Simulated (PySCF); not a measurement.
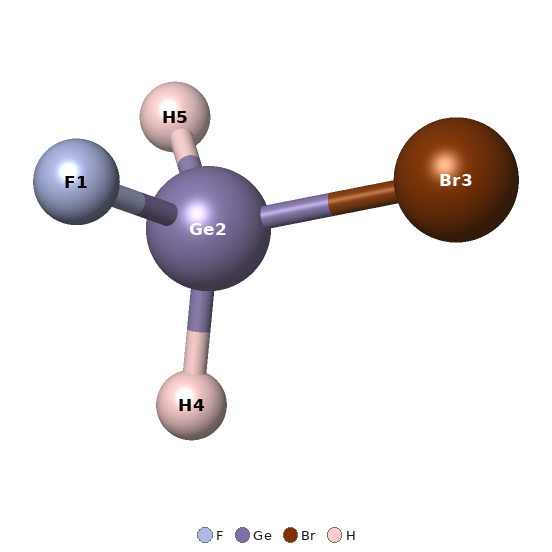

Numbered structure. The computed structure is the end point of a PBE0-D3(BJ)/def2-SVP optimisation. No frequency run is at hand to confirm it as a minimum.

Give these bond angles: F1–Ge2–Br3, F1–Ge2–H4, Br3–Ge2–H4, H4–Ge2–H5.

```json
{"angle": "F1–Ge2–Br3", "degrees": "107.5"}
{"angle": "F1–Ge2–H4", "degrees": "107.0"}
{"angle": "Br3–Ge2–H4", "degrees": "109.0"}
{"angle": "H4–Ge2–H5", "degrees": "117.0"}
```

The PBE0-D3(BJ)/def2-SVP geometry optimisation behind this (5 atoms in its input) took 17 s of wall time on one thread of Arm Neoverse V1, with a peak memory of 0.36 GiB. The host was shared with other jobs.
